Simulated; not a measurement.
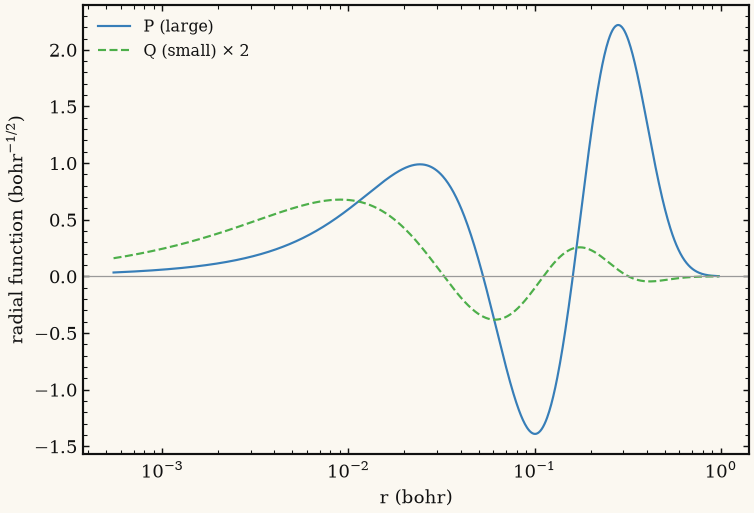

U⁵⁷⁺ (Z = 92, 35 electrons); electrons: [Ar] 3d10 4s2 4p5 (4p1/2: 2, 4p3/2: 3). Computed with the in-house radial solver: Dirac Kohn-Sham, LDA (Slater exchange, Perdew-Wang correlation), spin-unpolarised, spherical densities, finite nucleus.

The plot shows the large and small radial components of the 4p1/2 spinor.

Read the plot.

The spinor has κ = 1: the large component has l = 1 and 2 radial nodes (r = 0.0529 and 0.160 bohr), the small one has l = 0. The small component carries 0.47 % of the norm; ⟨r⟩ = 0.284 bohr and the eigenvalue is −3956 eV.

Run time: the run behind this needed 0.11 s (wall time) on one thread (processor not recorded).
